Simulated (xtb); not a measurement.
**Geometry relaxation of Si2H2Cl2F (part 1 of 4)**

System: Si2H2Cl2F, multiplicity 2, SMILES F[SiH](Cl)[SiH]Cl.
Method: GFN2-xTB (xtb 6.7.1 later snapshot).

The geometry comes from this level: PBE0-D4/def2-TZVP.

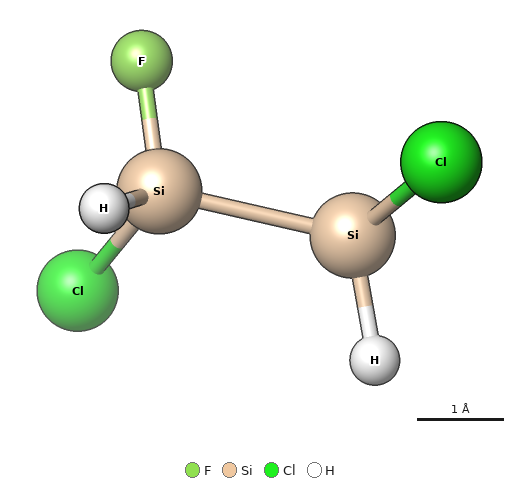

The structure as given in the input (ball-and-stick view, seen at a tilt). Bond lengths as drawn: Cl–Si 2.04 to 2.06 Å, F–Si 1.59 Å, H–Si 1.48 to 1.49 Å and Si–Si 2.33 Å.

### Summary

- outcome: converged
- electrons treated: 31
- total energy: −18.415050 hartree
- dispersion energy: −0.006236 hartree
- basis functions: 46
- dipole moment: 1.86 D
- hardware: 1 thread of Arm Neoverse V2, 24 GiB of memory available, shared host
- peak memory: 0.073 GiB

Further notes kept with the run: no spin polarisation: high-spin states lie too high.

### The input (mol.xyz)
```
7

F     -2.013600     0.437700     0.674000
Si    -0.421800     0.421400     0.720800
Cl     0.175200    -0.429100     2.481300
Si     0.367900    -0.963000    -0.984300
Cl     0.120200    -0.058000    -2.815000
H      0.026300     1.832500     0.704400
H      1.806900    -1.309400    -0.827000
```

Command:
```bash
xtb mol.xyz -c 0 -u 1 --opt vtight > mol.out 2> xtb.err
```

### Output
```
* xtb version 6.7.1
   ID    Z sym.   atoms
    1    9 F      1
    2   14 Si     2, 4
    3   17 Cl     3, 5
    4    1 H      6, 7

           -------------------------------------------------
          |                Calculation Setup                |
           -------------------------------------------------

          program call               : xtb mol.xyz -c 0 -u 1 --opt vtight
          coordinate file            : mol.xyz
          omp threads                :                     1

           -------------------------------------------------
          |                 G F N 2 - x T B                 |
           -------------------------------------------------

      * Hamiltonian:
        H0-scaling (s, p, d)           1.850000    2.230000    2.230000
        zeta-weighting                 0.500000
      * Dispersion:
        s8                             2.700000
        a1                             0.520000
        a2                             5.000000
        s9                             5.000000
      * Repulsion:
        kExp                           1.500000    1.000000
        rExp                           1.000000
      * Coulomb:
        alpha                          2.000000
        third order                    shell-resolved
        anisotropic                    true
        a3                             3.000000
        a5                             4.000000
        cn-shift                       1.200000
        cn-exp                         4.000000
        max-rad                        5.000000

          ...................................................
          :                      SETUP                      :
          :.................................................:
          :  # basis functions                  46          :
          :  # atomic orbitals                  42          :
          :  # shells                           16          :
          :  # electrons                        31          :
          :  max. iterations                   250          :
          :  Hamiltonian                  GFN2-xTB          :
          :  restarted?                      false          :
          :  GBSA solvation                  false          :
          :  PC potential                    false          :
          :  electronic temp.          300.0000000     K    :
          :  accuracy                    1.0000000          :
          :  -> integral cutoff          0.2500000E+02      :
          :  -> integral neglect         0.1000000E-07      :
          :  -> SCF convergence          0.1000000E-05 Eh   :
          :  -> wf. convergence          0.1000000E-03 e    :
          :  Broyden damping             0.4000000          :
          :  net charge                          0          :
          :  unpaired electrons                  1          :
          ...................................................

 iter      E             dE          RMSdq      gap      omega  full diag
   1    -18.3873213 -0.183873E+02  0.870E+00    2.55       0.0  T
   2    -18.4424037 -0.550825E-01  0.479E+00    2.39       1.0  T
   3    -18.4334111  0.899267E-02  0.307E+00    2.63       1.0  T
   4    -18.4490147 -0.156036E-01  0.202E+00    2.45       1.0  T
   5    -18.4557906 -0.677587E-02  0.814E-01    2.57       1.0  T
   6    -18.4561832 -0.392619E-03  0.336E-01    2.58       1.0  T
   7    -18.4561424  0.407496E-04  0.195E-01    2.58       1.0  T
   8    -18.4562594 -0.116997E-03  0.861E-02    2.59       1.0  T
   9    -18.4562582  0.119415E-05  0.712E-02    2.59       1.0  T
  10    -18.4562766 -0.183906E-04  0.304E-02    2.59       1.2  T
  11    -18.4562776 -0.100753E-05  0.122E-02    2.59       3.1  T
  12    -18.4562781 -0.410784E-06  0.563E-03    2.59       6.7  T
  13    -18.4562781 -0.534432E-07  0.358E-03    2.59      10.5  T
  14    -18.4562781 -0.201449E-07  0.277E-03    2.59      13.7  T
  15    -18.4562782 -0.242133E-07  0.141E-03    2.59      26.9  T
  16    -18.4562782 -0.316397E-08  0.812E-04    2.59      46.6  T
  17    -18.4562782 -0.107009E-08  0.347E-04    2.59     109.0  T

   *** convergence criteria satisfied after 17 iterations ***

         #    Occupation            Energy/Eh            Energy/eV
      -------------------------------------------------------------
         1        2.0000           -1.0631407             -28.9295
       ...           ...                  ...                  ...
        10        2.0000           -0.4628121             -12.5938
        11        2.0000           -0.4505733             -12.2607
        12        2.0000           -0.4472598             -12.1706
        13        2.0000           -0.4434373             -12.0665
        14        2.0000           -0.4417089             -12.0195
        15        2.0000           -0.4047848             -11.0148
        16        1.0000           -0.3219197              -8.7599 (HOMO)
        17                         -0.2266842              -6.1684 (LUMO)
        18                         -0.2112581              -5.7486
        19                         -0.1882870              -5.1235
        20                         -0.1694753              -4.6117
        21                         -0.1543055              -4.1989
       ...                                ...                  ...
        42                          0.9241547              25.1475
      -------------------------------------------------------------
                  HL-Gap            0.0952355 Eh            2.5915 eV
             Fermi-level           -0.3188271 Eh           -8.6757 eV

 SCC (total)                   0 d,  0 h,  0 min,  0.008 sec
 SCC setup                      ...        0 min,  0.000 sec (  0.773%)
 Dispersion                     ...        0 min,  0.000 sec (  0.292%)
 classical contributions        ...        0 min,  0.000 sec (  0.064%)
 integral evaluation            ...        0 min,  0.001 sec ( 12.213%)
 iterations                     ...        0 min,  0.005 sec ( 65.638%)
 molecular gradient             ...        0 min,  0.001 sec ( 19.497%)
 printout                       ...        0 min,  0.000 sec (  1.382%)

         :::::::::::::::::::::::::::::::::::::::::::::::::::::
         ::                     SUMMARY                     ::
         :::::::::::::::::::::::::::::::::::::::::::::::::::::
         :: total energy             -18.410854101239 Eh    ::
         :: gradient norm              0.032747743137 Eh/a0 ::
         :: HOMO-LUMO gap              2.591490042860 eV    ::
         ::.................................................::
         :: SCC energy               -18.456272949969 Eh    ::
         :: -> isotropic ES            0.040122013845 Eh    ::
         :: -> anisotropic ES         -0.004755346225 Eh    ::
         :: -> anisotropic XC         -0.003042792263 Eh    ::
         :: -> dispersion             -0.006310699011 Eh    ::
         :: repulsion energy           0.045418848730 Eh    ::
         :: add. restraining           0.000000000000 Eh    ::
         :: total charge              -0.000000000000 e     ::
         :::::::::::::::::::::::::::::::::::::::::::::::::::::

      -----------------------------------------------------------
     |                   =====================                   |
     |                        A N C O P T                        |
     |                   =====================                   |
     |               Approximate Normal Coordinate               |
     |                Rational Function Optimizer                |
      -----------------------------------------------------------

          ...................................................
          :                      SETUP                      :
          :.................................................:
          :   optimization level         verytight          :
          :   max. optcycles                   200          :
          :   ANC micro-cycles                  20          :
          :   degrees of freedom                15          :
          :.................................................:
          :   RF solver                   davidson          :
          :   write xtbopt.log                true          :
          :   linear?                        false          :
          :   energy convergence         0.1000000E-06 Eh   :
          :   grad. convergence          0.2000000E-03 Eh/α :
          :   maximum RF displ.          1.0000000          :
          :   Hlow (freq-cutoff)         0.1000000E-01      :
          :   Hmax (freq-cutoff)         5.0000000          :
          :   S6 in model hess.         20.0000000          :
          ...................................................

generating ANC from exact Hessian ...
Using Lindh-Hessian (1995)
 Shifting diagonal of input Hessian by    1.0286955646901567E-002
 Lowest  eigenvalues of input Hessian
    0.010000    0.000000    0.000000    0.000000    0.000000    0.000000
    0.000000    0.010835    0.011695    0.012203    0.015498    0.018524
    0.022185    0.037239    0.059201    0.095631    0.291777    0.310757
 Highest eigenvalues
    0.095631    0.291777    0.310757    0.474111    0.508225    1.661801

........................................................................
.............................. CYCLE    1 ..............................
........................................................................

 iter      E             dE          RMSdq      gap      omega  full diag
   1    -18.4562782 -0.184563E+02  0.251E-04    2.59       0.0  T
   2    -18.4562782 -0.852829E-10  0.109E-04    2.59     347.7  T
   3    -18.4562782 -0.122569E-10  0.720E-05    2.59     524.7  T
     SCC iter.                  ...        0 min,  0.001 sec
     gradient                   ...        0 min,  0.001 sec
 * total energy  :   -18.4108541 Eh     change       -0.3509442E-09 Eh
   gradient norm :     0.0327480 Eh/α   predicted     0.0000000E+00 (-100.00%)
   displ. norm   :     0.3642704 α      lambda       -0.7107538E-02
   maximum displ.:     0.2080912 α      in ANC's #10, #5, #3, ...

........................................................................
.............................. CYCLE    2 ..............................
........................................................................

 iter      E             dE          RMSdq      gap      omega  full diag
   1    -18.4673178 -0.184673E+02  0.121E+00    2.54       0.0  T
   2    -18.4676629 -0.345147E-03  0.858E-01    2.59       1.0  T
   3    -18.4676632 -0.250073E-06  0.490E-01    2.55       1.0  T
   4    -18.4679233 -0.260149E-03  0.234E-01    2.58       1.0  T
   5    -18.4680834 -0.160123E-03  0.889E-02    2.57       1.0  T
   6    -18.4680874 -0.397427E-05  0.586E-02    2.57       1.0  T
   7    -18.4680928 -0.540825E-05  0.274E-02    2.57       1.4  T
   8    -18.4680940 -0.119013E-05  0.160E-02    2.57       2.4  T
   9    -18.4680945 -0.519832E-06  0.563E-03    2.57       6.7  T
  10    -18.4680946 -0.402774E-07  0.313E-03    2.57      12.1  T
  11    -18.4680946 -0.162566E-07  0.130E-03    2.57      29.1  T
  12    -18.4680946 -0.429314E-08  0.588E-04    2.57      64.3  T
  13    -18.4680946 -0.400409E-09  0.367E-04    2.57     103.1  T
     SCC iter.                  ...        0 min,  0.003 sec
     gradient                   ...        0 min,  0.001 sec
 * total energy  :   -18.4130952 Eh     change       -0.2241143E-02 Eh
   gradient norm :     0.0327124 Eh/α   predicted    -0.4025326E-02 (  79.61%)
   displ. norm   :     0.2442480 α      lambda       -0.3800551E-02
   maximum displ.:     0.1601869 α      in ANC's #3, #2, #8, ...

........................................................................
.............................. CYCLE    3 ..............................
........................................................................

 iter      E             dE          RMSdq      gap      omega  full diag
   1    -18.4649076 -0.184649E+02  0.794E-01    2.66       0.0  T
   2    -18.4650167 -0.109167E-03  0.512E-01    2.67       1.0  T
   3    -18.4649878  0.289106E-04  0.198E-01    2.67       1.0  T
   4    -18.4650025 -0.146847E-04  0.107E-01    2.68       1.0  T
   5    -18.4650398 -0.372734E-04  0.564E-02    2.67       1.0  T
   6    -18.4650432 -0.338823E-05  0.250E-02    2.67       1.5  T
   7    -18.4650437 -0.489564E-06  0.120E-02    2.67       3.2  T
   8    -18.4650440 -0.331519E-06  0.644E-03    2.67       5.9  T
   9    -18.4650441 -0.910649E-07  0.372E-03    2.67      10.2  T
  10    -18.4650441 -0.355952E-07  0.196E-03    2.67      19.3  T
  11    -18.4650441 -0.136724E-07  0.132E-03    2.67      28.7  T
  12    -18.4650441 -0.563811E-08  0.491E-04    2.67      77.0  T
  13    -18.4650441 -0.470784E-09  0.188E-04    2.67     200.7  T
     SCC iter.                  ...        0 min,  0.003 sec
     gradient                   ...        0 min,  0.001 sec
 * total energy  :   -18.4145103 Eh     change       -0.1415104E-02 Eh
   gradient norm :     0.0123523 Eh/α   predicted    -0.2013640E-02 (  42.30%)
   displ. norm   :     0.2257882 α      lambda       -0.1054474E-02
   maximum displ.:     0.1489464 α      in ANC's #3, #6, #5, ...

........................................................................
.............................. CYCLE    4 ..............................
........................................................................

 iter      E             dE          RMSdq      gap      omega  full diag
   1    -18.4650970 -0.184651E+02  0.865E-01    2.51       0.0  T
   2    -18.4651238 -0.267653E-04  0.591E-01    2.49       1.0  T
   3    -18.4651151  0.863785E-05  0.126E-01    2.48       1.0  T
   4    -18.4651388 -0.236556E-04  0.660E-02    2.48       1.0  T
   5    -18.4651440 -0.519760E-05  0.368E-02    2.48       1.0  T
   6    -18.4651477 -0.368634E-05  0.266E-02    2.48       1.4  T
   7    -18.4651491 -0.146727E-05  0.163E-02    2.48       2.3  T
   8    -18.4651499 -0.722254E-06  0.743E-03    2.48       5.1  T
   9    -18.4651500 -0.119134E-06  0.419E-03    2.48       9.0  T
  10    -18.4651500 -0.469717E-07  0.271E-03    2.48      14.0  T
  11    -18.4651501 -0.223191E-07  0.199E-03    2.48      19.0  T
  12    -18.4651501 -0.110800E-07  0.786E-04    2.48      48.1  T
  13    -18.4651501 -0.107908E-08  0.310E-04    2.48     121.8  T
     SCC iter.                  ...        0 min,  0.003 sec
     gradient                   ...        0 min,  0.001 sec
 * total energy  :   -18.4146517 Eh     change       -0.1414001E-03 Eh
   gradient norm :     0.0091242 Eh/α   predicted    -0.5541140E-03 ( 291.88%)
   displ. norm   :     0.1177713 α      lambda       -0.5970541E-03
   maximum displ.:     0.0664793 α      in ANC's #4, #5, #6, ...

........................................................................
.............................. CYCLE    5 ..............................
........................................................................

 iter      E             dE          RMSdq      gap      omega  full diag
   1    -18.4660999 -0.184661E+02  0.510E-01    2.56       0.0  T
   2    -18.4661242 -0.242911E-04  0.352E-01    2.58       1.0  T
   3    -18.4660364  0.877658E-04  0.197E-01    2.57       1.0  T
   4    -18.4661334 -0.969292E-04  0.613E-02    2.59       1.0  T
   5    -18.4661498 -0.164255E-04  0.203E-02    2.58       1.9  T
   6    -18.4661500 -0.186185E-06  0.976E-03    2.58       3.9  T
   7    -18.4661501 -0.115596E-06  0.570E-03    2.58       6.6  T
   8    -18.4661502 -0.585013E-07  0.394E-03    2.58       9.6  T
   9    -18.4661502 -0.341814E-07  0.195E-03    2.58      19.4  T
  10    -18.4661502 -0.659539E-08  0.843E-04    2.58      44.8  T
  11    -18.4661502 -0.193402E-08  0.537E-04    2.58      70.3  T
     SCC iter.                  ...        0 min,  0.003 sec
     gradient                   ...        0 min,  0.001 sec
 * total energy  :   -18.4149801 Eh     change       -0.3283391E-03 Eh
   gradient norm :     0.0036214 Eh/α   predicted    -0.3026672E-03 (  -7.82%)
   displ. norm   :     0.0473340 α      lambda       -0.4879678E-04
   maximum displ.:     0.0237433 α      in ANC's #1, #2, #5, ...

........................................................................
.............................. CYCLE    6 ..............................
........................................................................
```

The xtb run behind this (7 atoms in its input) took 0.12 s on one thread of Arm Neoverse V2. The machine was shared with other jobs.
